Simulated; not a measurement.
Run report: GeSiH₆Cl₂, geometry relaxation

The run: geometry relaxation of GeSiH₆Cl₂. Method and program: RKS r2SCAN/def2-SVP.

The input holds or restrains some coordinates. It belongs to a series of runs on one base structure; here: pulled along the bonds that form and break, towards end A.

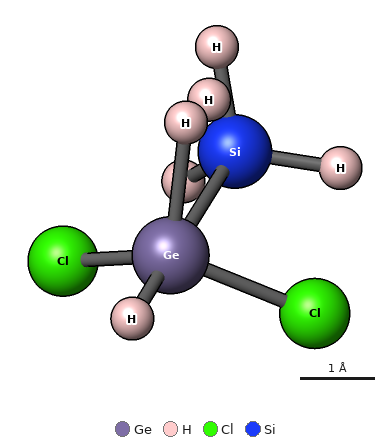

**Figure 1.** The input geometry (ball-and-stick view, seen at an oblique angle). Sticks mark near contacts. Bond lengths as drawn: Cl–Ge 2.22 Å, Ge–H 1.55 to 1.90 Å, Ge–Si 2.61 Å and H–Si 1.46 Å.

## Key numbers

| quantity | value |
| --- | --- |
| outcome | converged under the restraints of the input |
| total energy | −89520.4430 eV |
| mean-field energy | −89520.4430 eV |
| largest force (length of the vector) at the end, held atoms and coordinates included | 0.876 eV/Å |
| hardware | 4 threads of Arm Neoverse V1, 24 GiB of memory available, shared host |
| wall time | 36 s (CPU time 2.3 min) |
| peak memory | 0.21 GiB |

## The input
```yaml
crystal:
  periodic: [false, false, false]
  atoms:
    - { symbol: Ge, position_ang: [0.0, 0.0, 0.0] }
    - { symbol: H, position_ang: [0.0, 0.0, 1.9] }
    - { symbol: H, position_ang: [1.4616, 0.0, -0.5162] }
    - { symbol: Cl, position_ang: [-1.0456, 1.8115, -0.7393] }
    - { symbol: Cl, position_ang: [-1.0456, -1.8115, -0.7393] }
    - { symbol: Si, position_ang: [-2.4768, 0.0, 0.823] }
    - { symbol: H, position_ang: [-3.2648, -0.9102, -0.0029] }
    - { symbol: H, position_ang: [-2.528, -0.4389, 2.2145] }
    - { symbol: H, position_ang: [-3.0252, 1.3491, 0.7184] }
    - { symbol: H, position_ang: [-0.97, 0.0, 1.9684] }
basis:
  gaussian: { orbitals: def2-SVP }
hamiltonian:
  xc: r2scan
relax:
  f_tol: 0.15
  max_steps: 25
  restrain:
    - { distance: [0, 5], at: 3.51, k: 30.0 }
    - { distance: [9, 1], at: 1.86, k: 30.0 }
    - { distance: [0, 1], at: 1.55, k: 30.0 }
    - { distance: [9, 5], at: 1.46, k: 30.0 }
output:
  orbitals: {}
```

Launched with:
```bash
dft run input.yaml --threads 4 --pin off --max-ram 5120MiB --backend cpu --events-out ev --progress --plain --runs-dir out
```

## Output
```
The last accepted step is kept in [file] (removed where the run ends without a failure and the disk answers)
Engine: dft, aarch64-unknown-linux-gnu
Functional definition: r2SCAN
  parameter k0 = 0.174
  parameter k1 = 0.065
  parameter a1 = 4.9479
  exchange = r2scan_x(k0 = k0, k1 = k1, a1 = a1)
  correlation = r2scan_c
1285 factors; their error is unknown
mean field evaluation 1: about -89512.6613 eV, gradient 2.7e1 eV
mean field evaluation 2: about -89504.0538 eV, gradient 5.7e1 eV
mean field evaluation 4: about -89511.9468 eV, gradient 2.2e1 eV
mean field evaluation 8: about -89514.7621 eV, gradient 2.7e0 eV
mean field evaluation 16: about -89514.7011 eV, gradient 1.2e-1 eV
mean field evaluation 32: about -89514.6603 eV, gradient 1.3e0 eV
mean field -89514.70113098 eV, -3289.6045913199 hartree, gradient 3.2e-5 eV, S^2 0.000000; 3 other end points of the search recorded, 0 dependent functions left out
the calculation of the forces begins
reference -89514.70114051 eV, -3289.6045916700 hartree; 43, 43 occupied and 73, 73 virtual orbitals, 1285 factors
relax step   1: F+E_penalty+E_count = -89514.70113098 eV  Δ(F+E_penalty+E_count) = +0.000e0 eV  max|allowed force component| = 4.653e0 eV/Å  E_restraint = 28.61467384 eV  max|allowed force component, restraints' pulls added| = 3.381e1 eV/Å  Δτ_max = 0.0000 Å  (92 SCF iters, accepted)
  distance Ge 0 - Si 5 = 2.6100 Å
  distance H 9 - H 1 = 0.9724 Å
  distance Ge 0 - H 1 = 1.9000 Å
  distance H 9 - Si 5 = 1.8927 Å
these checks for a lower state are left out or cut short: starts, cluster_reference, orbital_swaps, neighbouring_geometries, increment
1285 factors; their error is unknown
mean field -89515.48330199 eV, -3289.6333355744 hartree, gradient 1.8e-5 eV, S^2 0.000000; 0 other end points of the search recorded, 0 dependent functions left out
[... from here on the field's lines of each further geometry are left out, up to the last ...]
relax step   2: F+E_penalty+E_count = -89515.48330199 eV  Δ(F+E_penalty+E_count) = -7.822e-1 eV  max|allowed force component| = 2.970e0 eV/Å  E_restraint = 13.43336586 eV  max|allowed force component, restraints' pulls added| = 2.520e1 eV/Å  Δτ_max = 0.1954 Å  (41 SCF iters, accepted)
relax step   3: F+E_penalty+E_count = -89516.46766201 eV  Δ(F+E_penalty+E_count) = -9.844e-1 eV  max|allowed force component| = 4.401e0 eV/Å  E_restraint = 3.93118594 eV  max|allowed force component, restraints' pulls added| = 1.077e1 eV/Å  Δτ_max = 0.1948 Å  (35 SCF iters, accepted)
relax step   4: F+E_penalty+E_count = -89517.98154592 eV  Δ(F+E_penalty+E_count) = -1.514e0 eV  max|allowed force component| = 3.006e0 eV/Å  E_restraint = 0.54117740 eV  max|allowed force component, restraints' pulls added| = 2.763e0 eV/Å  Δτ_max = 0.1915 Å  (29 SCF iters, accepted)
relax step   5: F+E_penalty+E_count = -89519.06897941 eV  Δ(F+E_penalty+E_count) = -1.087e0 eV  max|allowed force component| = 2.097e0 eV/Å  E_restraint = 0.09266748 eV  max|allowed force component, restraints' pulls added| = 1.900e0 eV/Å  Δτ_max = 0.1946 Å  (28 SCF iters, accepted)
relax step   6: F+E_penalty+E_count = -89519.84129345 eV  Δ(F+E_penalty+E_count) = -7.723e-1 eV  max|allowed force component| = 1.284e0 eV/Å  E_restraint = 0.01707278 eV  max|allowed force component, restraints' pulls added| = 1.284e0 eV/Å  Δτ_max = 0.1949 Å  (30 SCF iters, accepted)
relax step   7: F+E_penalty+E_count = -89520.22192227 eV  Δ(F+E_penalty+E_count) = -3.806e-1 eV  max|allowed force component| = 5.561e-1 eV/Å  E_restraint = 0.00221202 eV  max|allowed force component, restraints' pulls added| = 5.561e-1 eV/Å  Δτ_max = 0.1949 Å  (28 SCF iters, accepted)
relax step   8: F+E_penalty+E_count = -89520.37665224 eV  Δ(F+E_penalty+E_count) = -1.547e-1 eV  max|allowed force component| = 7.691e-1 eV/Å  E_restraint = 0.00768698 eV  max|allowed force component, restraints' pulls added| = 2.104e-1 eV/Å  Δτ_max = 0.1996 Å  (28 SCF iters, accepted)
relax step   9: F+E_penalty+E_count = -89520.42795607 eV  Δ(F+E_penalty+E_count) = -5.130e-2 eV  max|allowed force component| = 9.203e-1 eV/Å  E_restraint = 0.01058036 eV  max|allowed force component, restraints' pulls added| = 1.543e-1 eV/Å  Δτ_max = 0.1999 Å  (28 SCF iters, accepted)
the calculation of the forces begins
reference -89520.44302862 eV, -3289.8156021661 hartree; 43, 43 occupied and 73, 73 virtual orbitals, 1285 factors
relax step  10: F+E_penalty+E_count = -89520.44301834 eV  Δ(F+E_penalty+E_count) = -1.506e-2 eV  max|allowed force component| = 8.635e-1 eV/Å  E_restraint = 0.01038814 eV  max|allowed force component, restraints' pulls added| = 3.038e-2 eV/Å  Δτ_max = 0.1156 Å  (27 SCF iters, accepted)
```

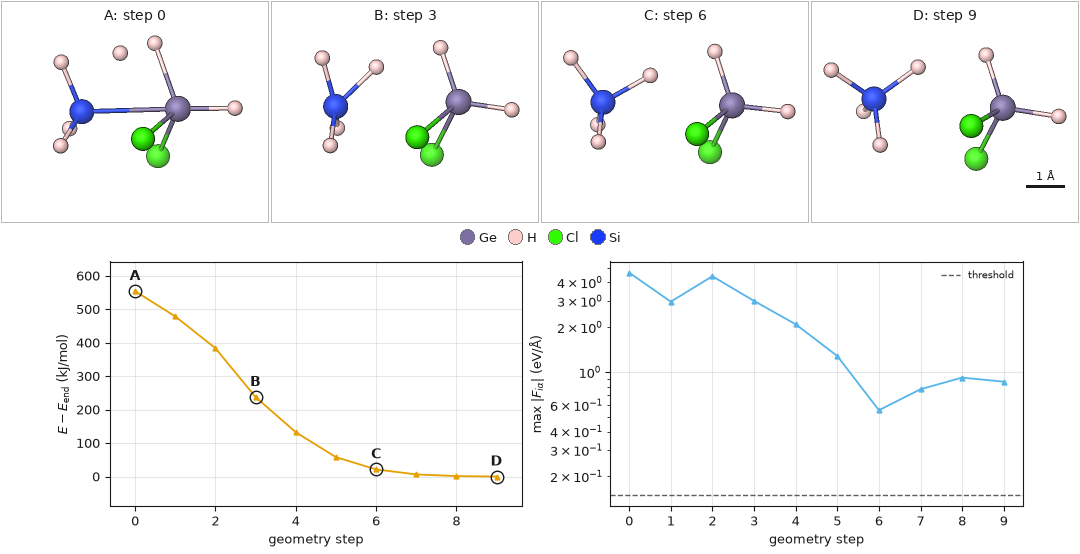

**Figure 2.** Frames of the restrained relaxation (ball-and-stick view, seen on its broad side) above the curves, on which the letters mark them (the first geometry is step 0 here and step 1 in the log).

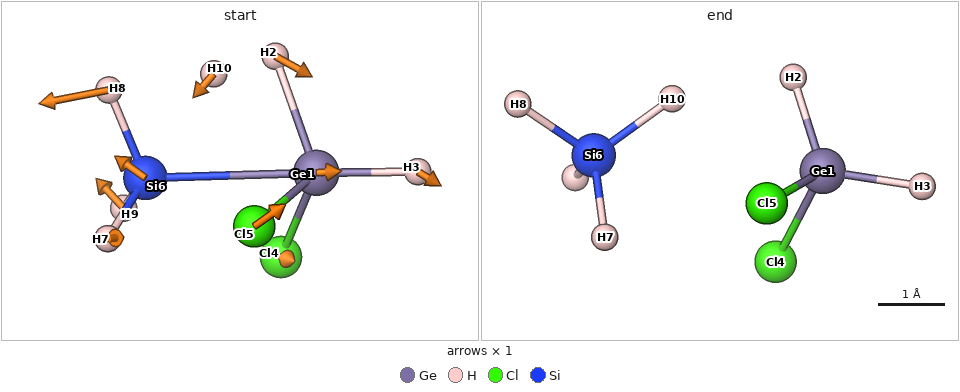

**Figure 3.** Before (left) and after (right) the restrained relaxation, at one scale (ball-and-stick view, seen on its broad side). The orange arrows give the displacements, at true length. H8 moves most after the best rigid fit: 1.11 Å. By element the largest moves are H 1.11 Å, Cl 0.63 Å, Si 0.62 Å, Ge 0.42 Å. Distances before and after: Ge1–Si6 2.610 → 3.530 Å, Si6–H10 1.893 → 1.470 Å, Ge1–H2 1.900 → 1.539 Å, Ge1–Cl5 2.218 → 2.153 Å. New bonds form: Si6–H10 (1.89 → 1.47 Å). Bonds break: Ge1–Si6 (2.61 → 3.53 Å). Among the angles that change: H2–Ge1–H3 109.5° → 116.5°, H3–Ge1–Cl4 109.5° → 106.1°, H3–Ge1–Cl5 109.5° → 106.9°. After 9 geometry steps the energy has fallen by 554.0 kJ/mol. The largest force component goes from 4.7 to 0.86 eV/Å. (Atoms are counted from 1 in the order of the input.)

```
  distance Ge 0 - Si 5 = 3.5298 Å
  distance H 9 - H 1 = 1.8691 Å
  distance Ge 0 - H 1 = 1.5392 Å
  distance H 9 - Si 5 = 1.4702 Å
1285 factors; their error is unknown
mean field -89520.44301834 eV, -3289.8156017884 hartree, gradient 2.3e-5 eV, S^2 0.000000; 1 other end points of the search recorded, 0 dependent functions left out
the calculation of the forces begins
reference -89520.44302862 eV, -3289.8156021661 hartree; 43, 43 occupied and 73, 73 virtual orbitals, 1285 factors
Total energy: -89520.44302862 eV, -3289.8156021661 hartree
Atom 0 at     0.392355    -0.054075    -0.123279 Å, force     0.575583     0.015165     0.094273 eV/Å
Atom 1 at     0.433466     0.101257     1.407556 Å, force     0.260592    -0.011977    -0.367828 eV/Å
Atom 2 at     1.732672     0.041863    -0.856074 Å, force    -0.006018    -0.008101    -0.010827 eV/Å
Atom 3 at    -0.851126     1.507681    -0.942070 Å, force     0.002313     0.008589    -0.025415 eV/Å
Atom 4 at    -0.443288    -1.982171    -0.593450 Å, force     0.001517    -0.005332    -0.001304 eV/Å
Atom 5 at    -2.821733     0.079651     1.329645 Å, force    -0.863522     0.006839     0.148252 eV/Å
Atom 6 at    -3.037056    -0.539846    -0.003339 Å, force    -0.003349     0.013989     0.009754 eV/Å
Atom 7 at    -3.596970    -0.687116     2.353318 Å, force    -0.009637     0.000150    -0.004131 eV/Å
Atom 8 at    -3.295703     1.493104     1.326718 Å, force    -0.001615     0.006439     0.013508 eV/Å
Atom 9 at    -1.407018     0.039653     1.727575 Å, force     0.044136    -0.025760     0.143718 eV/Å
Dipole moment:     0.382076     0.064078     0.155140 e Å
```

## Trajectory as extended XYZ (Å, eV, eV/Å), 10 frames, from step=1 to step=10
```
10
Properties=species:S:1:pos:R:3:forces:R:3 step=1 energy=-89514.70113
Ge    0.0000    0.0000    0.0000   -4.6529   0.1071  -0.0904
H     0.0000    0.0000    1.9000   -0.4634   0.0432   2.5152
H     1.4616    0.0000   -0.5162   -0.1026   0.0081   0.6533
Cl   -1.0456    1.8115   -0.7393    1.5810   2.0113  -1.9785
Cl   -1.0456   -1.8115   -0.7393    1.6806  -2.2731  -1.6099
Si   -2.4768    0.0000    0.8230   -0.0306   0.6197  -1.8858
H    -3.2648   -0.9102   -0.0029   -0.8654  -0.1501   0.0657
H    -2.5280   -0.4389    2.2145    0.4448  -0.4859   1.5113
H    -3.0252    1.3491    0.7184   -0.6771   0.4157   0.6022
H    -0.9700    0.0000    1.9684    3.0856  -0.2961   0.2169
10
Properties=species:S:1:pos:R:3:forces:R:3 step=2 energy=-89515.48330
Ge    0.1176    0.0009    0.0158   -1.6301   0.0908   2.8154
H     0.1453    0.0005    1.8313    1.4104  -0.0358  -2.6782
H     1.4783    0.0001   -0.5146    1.4149  -0.0104  -1.3288
Cl   -1.0222    1.8236   -0.7561    1.7039  -0.6927  -0.1310
Cl   -1.0211   -1.8262   -0.7519    1.7994   0.5298   0.2335
Si   -2.5911    0.0046    0.9065   -0.2384   0.2776   1.2841
H    -3.2771   -0.9127   -0.0012   -0.1186  -0.1291  -0.0557
H    -2.5261   -0.4482    2.2460   -2.1723  -0.9943   2.2857
H    -3.0376    1.3606    0.7265   -0.6893   0.6851   0.5455
H    -1.1603   -0.0032    1.9243   -1.4799   0.2789  -2.9704
10
Properties=species:S:1:pos:R:3:forces:R:3 step=3 energy=-89516.46766
Ge    0.2577    0.0015    0.0618   -4.4011   0.0581   2.3367
H     0.2660    0.0004    1.7213    0.7270  -0.0156  -2.0404
H     1.5065   -0.0002   -0.5442    3.0324  -0.0133  -2.0427
Cl   -1.0046    1.7982   -0.7440    1.8465  -1.1306   0.1504
Cl   -1.0026   -1.8019   -0.7363    1.9963   0.9530   0.4074
Si   -2.6923    0.0058    1.0038   -0.0696   0.2805  -0.6000
H    -3.2714   -0.9128   -0.0013    0.1367   0.0924   0.1918
H    -2.5680   -0.4635    2.2796   -2.6412  -1.5145   3.5606
H    -3.0439    1.3687    0.7323   -0.6872   0.8207   0.5282
H    -1.3418    0.0039    1.8538    0.0602   0.4694  -2.4921
10
Properties=species:S:1:pos:R:3:forces:R:3 step=4 energy=-89517.98155
Ge    0.3350    0.0024    0.0742   -3.0065  -0.0175  -0.0280
H     0.3612   -0.0022    1.6342    0.3466   0.0064  -0.7725
H     1.6193   -0.0003   -0.6243    1.1813   0.0012  -0.9011
Cl   -0.9359    1.7697   -0.7474    1.5775  -1.1460   0.3745
Cl   -0.9237   -1.7830   -0.7302    1.7326   1.0173   0.4875
Si   -2.8405    0.0073    1.1094    0.5959   0.1323  -0.9209
H    -3.2693   -0.9070    0.0097    0.0973   0.1727   0.4061
H    -2.7136   -0.5135    2.3935   -2.3443  -1.0859   2.6612
H    -3.0781    1.3946    0.7628   -0.7175   0.5981   0.4966
H    -1.4487    0.0321    1.7447    0.5370   0.3215  -1.8035
10
Properties=species:S:1:pos:R:3:forces:R:3 step=5 energy=-89519.06898
Ge    0.3641    0.0008    0.0352   -2.0973  -0.0533  -0.0105
H     0.3989   -0.0034    1.5933    0.2750   0.0144  -0.6995
H     1.6696    0.0006   -0.6667    0.7901   0.0116  -0.5945
Cl   -0.8580    1.7431   -0.7454    1.1421  -0.8514   0.2876
Cl   -0.8332   -1.7680   -0.7230    1.2701   0.7597   0.3385
Si   -2.8929    0.0103    1.1650    1.0653  -0.0377  -0.2699
H    -3.2716   -0.8969    0.0407   -0.0245   0.1272   0.3728
H    -2.8785   -0.5462    2.4916   -1.8999  -0.4510   1.3040
H    -3.1335    1.4115    0.8083   -0.7063   0.3390   0.4547
H    -1.4593    0.0482    1.6276    0.1854   0.1414  -1.1833
10
Properties=species:S:1:pos:R:3:forces:R:3 step=6 energy=-89519.84129
Ge    0.3735   -0.0040   -0.0092   -0.5694  -0.0267   0.1159
H     0.4201    0.0005    1.5409    0.2475   0.0037  -0.5431
H     1.7157    0.0026   -0.6997    0.3245   0.0133  -0.2850
Cl   -0.7716    1.7166   -0.7489    0.5294  -0.2993   0.0579
Cl   -0.7332   -1.7562   -0.7249    0.6305   0.2140   0.0885
Si   -2.8935    0.0141    1.2081    0.5618  -0.0796   0.2594
H    -3.2835   -0.8862    0.0836   -0.0413   0.0809   0.2708
H    -3.0584   -0.5581    2.5658   -1.2845   0.0151   0.2454
H    -3.2129    1.4229    0.8684   -0.5099   0.0268   0.4064
H    -1.4508    0.0479    1.5424    0.1114   0.0518  -0.6162
10
Properties=species:S:1:pos:R:3:forces:R:3 step=7 energy=-89520.22192
Ge    0.3933   -0.0089   -0.0495    0.3092  -0.0084   0.2202
H     0.4412    0.0019    1.4945    0.2360  -0.0021  -0.4260
H     1.7537    0.0071   -0.7295    0.1455   0.0143  -0.1563
Cl   -0.7044    1.7082   -0.7669    0.1296   0.0171  -0.0700
Cl   -0.6447   -1.7690   -0.7397    0.2138  -0.0965  -0.0456
Si   -2.8717    0.0173    1.2479   -0.3525  -0.0454   0.5301
H    -3.2902   -0.8757    0.1305    0.0174   0.0446   0.1352
H    -3.2502   -0.5440    2.5972   -0.5561   0.2018  -0.2891
H    -3.2964    1.4190    0.9463   -0.2073  -0.1360   0.2880
H    -1.4250    0.0441    1.4958    0.0645   0.0107  -0.1866
10
Properties=species:S:1:pos:R:3:forces:R:3 step=8 energy=-89520.37665
Ge    0.4007   -0.0281   -0.0848    0.5519  -0.0123   0.0965
H     0.4555    0.0087    1.4537    0.2392   0.0006  -0.3576
H     1.7526    0.0305   -0.7951    0.0345   0.0062  -0.0528
Cl   -0.7354    1.6598   -0.8054    0.0134  -0.0245  -0.0568
Cl   -0.5508   -1.8555   -0.7141    0.0774  -0.0333  -0.0210
Si   -2.8476    0.0408    1.2868   -0.7691  -0.0179   0.3650
H    -3.1913   -0.7912    0.1024    0.0221   0.0306   0.0368
H    -3.4387   -0.5534    2.5321   -0.1799   0.0523  -0.1528
H    -3.3301    1.4350    1.0766   -0.0504  -0.0154   0.1034
H    -1.4094    0.0533    1.5744    0.0607   0.0135   0.0394
10
Properties=species:S:1:pos:R:3:forces:R:3 step=9 energy=-89520.42796
Ge    0.4005   -0.0504   -0.1059    0.5361  -0.0241   0.0427
H     0.4488    0.0378    1.4298    0.2515   0.0044  -0.3584
H     1.7417    0.0466   -0.8373   -0.0064   0.0019  -0.0066
Cl   -0.8231    1.5533   -0.8747    0.0281   0.0080  -0.0331
Cl   -0.4810   -1.9361   -0.6604    0.0456  -0.0209   0.0075
Si   -2.8285    0.0740    1.3145   -0.9203  -0.0940   0.2252
H    -3.0794   -0.6419    0.0306    0.0221   0.0569   0.1002
H    -3.5419   -0.6326    2.4350   -0.0017   0.0662  -0.1543
H    -3.3263    1.4754    1.2178   -0.0081   0.0024   0.0527
H    -1.4052    0.0739    1.6772    0.0532  -0.0007   0.1242
10
Properties=species:S:1:pos:R:3:forces:R:3 step=10 energy=-89520.44302
Ge    0.3924   -0.0541   -0.1233    0.5756   0.0152   0.0943
H     0.4335    0.1013    1.4076    0.2606  -0.0120  -0.3678
H     1.7327    0.0419   -0.8561   -0.0060  -0.0081  -0.0108
Cl   -0.8511    1.5077   -0.9421    0.0023   0.0086  -0.0254
Cl   -0.4433   -1.9822   -0.5935    0.0015  -0.0053  -0.0013
Si   -2.8217    0.0797    1.3296   -0.8635   0.0068   0.1483
H    -3.0371   -0.5398   -0.0033   -0.0033   0.0140   0.0098
H    -3.5970   -0.6871    2.3533   -0.0096   0.0001  -0.0041
H    -3.2957    1.4931    1.3267   -0.0016   0.0064   0.0135
H    -1.4070    0.0397    1.7276    0.0441  -0.0258   0.1437
```

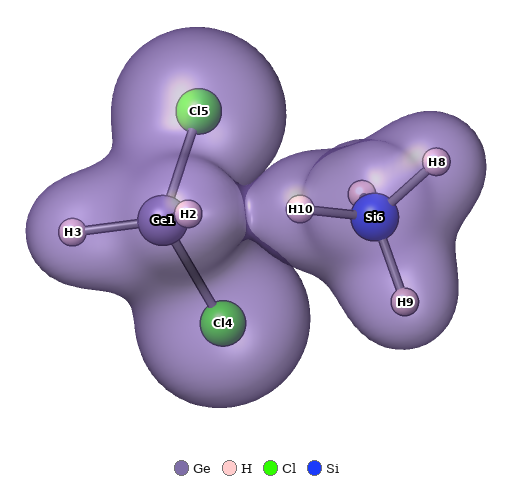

**Figure 4.** Isosurface of the electron density at 0.1 e/Å³ (purple), seen at an oblique angle. At this value the surface is in one piece. It is pinched off along the Si···Ge (3.53 Å) contacts. On the grid the lowest density along these lines, outside the cores, is 0.07 e/Å³ (Si···Ge, 3.53 Å), 0.67 e/Å³ (Ge–Cl, 2.15 Å), 0.76 e/Å³ (Si–H, 1.47 Å) and 0.92 e/Å³ (Ge–H, 1.53 Å).

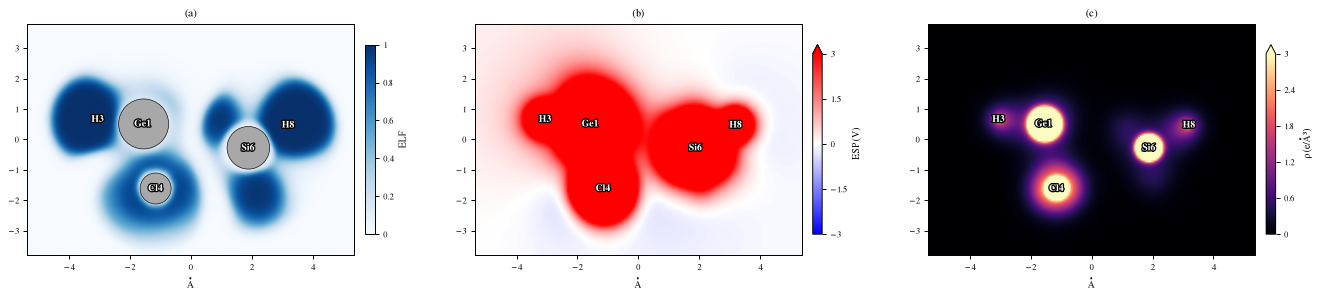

**Figure 5.** (a) electron localisation function; (b) molecular electrostatic potential; (c) electron density on the plane of atoms H3, Ge1 and Cl4. Grey discs, where drawn, cover atomic cores. Si–H (1.50 Å): ρ at the midpoint is about 0.75 e/Å³; the ELF climbs to about 1 towards the hydrogen, as it does in any bond to H. The potential has no marked negative region in this plane.

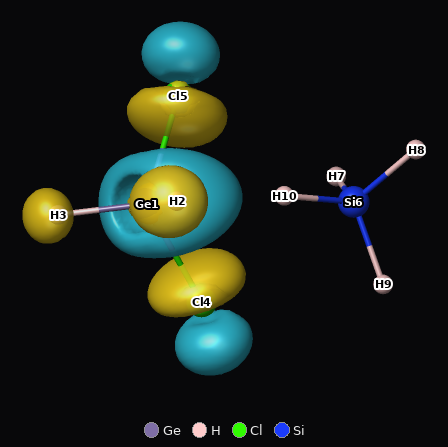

**Figure 6.** One frontier orbital at ±0.15 Å⁻³ᐟ² (yellow and cyan are the two phases), seen face on. The LUMO, at −1.51 eV. It lies mainly on Ge1 (40 %), Cl5 (20 %), Cl4 (20 %) and H2 (10 %).
